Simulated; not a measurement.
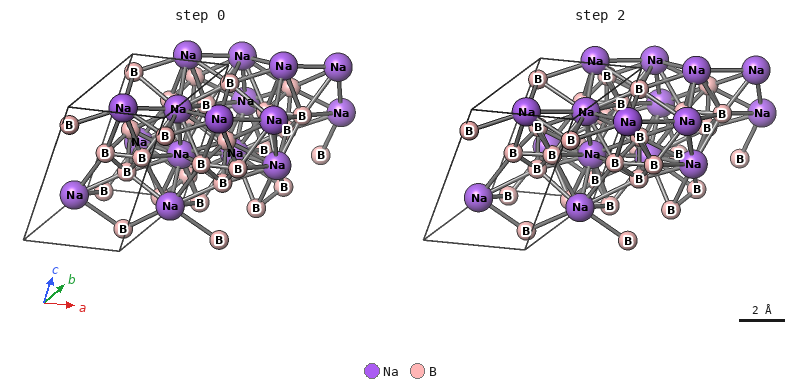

The structure of a crystal of NaB$_{2}$ (a generated structure, set up in P1) (coarse preliminary run) before (left) and after (right) a relaxation, at one scale.

Style: ball-and-stick. Shown: the cell of the calculation, reduced to other axes, repeated 2 × 2 × 1 with one cell outlined, from a free direction. Lengths and directions refer to the drawn axes.

Computed with DFT PBE, scalar-relativistic, plane waves, PAW. Set-up: plane-wave cutoff 420 eV; k-point mesh 6 × 6 × 6; occupations gaussian; smearing width 0.2 eV; no spin polarisation; cell and atoms relaxed; force threshold 0.025 eV/Å; at most 60 steps.

What changed between the two?

Answer. The run was cut off at its time limit before the relaxation converged, so the last structure is only a point on the way. After 2 geometry steps the energy has fallen by 58.3 meV per atom. The largest force component goes from 1.3 to 1.1 eV/Å. Pressure: 2.47 GPa at the start and 0.16 GPa at the end. The largest move relative to the cell is that of a B atom, 0.27 Å roughly along [0 3 1]. By element the largest moves are B 0.27 Å, Na 0.18 Å. The volume changes by +1.6 %, with a 4.352 → 4.582 Å (+5.3 %), b 4.380 → 4.447 Å (+1.5 %), c 7.699 → 7.665 Å (−0.4 %), α 74.2° → 73.9°, β 74.7° → 72.9°, γ 60.7° → 56.7°. Some distances before and after: B–B 2.587 → 2.189 Å, B–Na 2.546 → 2.910 Å, B–Na 2.679 → 2.441 Å, B–Na 2.707 → 2.471 Å. The space group stays P1 (No. 1).

The PBE cell relaxation behind this (12 atoms in its input) was stopped at its time limit after 3.4 min of wall time on one thread of Arm Neoverse V2, with a peak memory of 0.64 GiB. Launch command: `dft run input.yaml --threads 1 --pin off --max-ram 2560MiB --backend cpu --events-out ev --progress --plain --runs-dir out`. The host was shared, and the program was a development build.
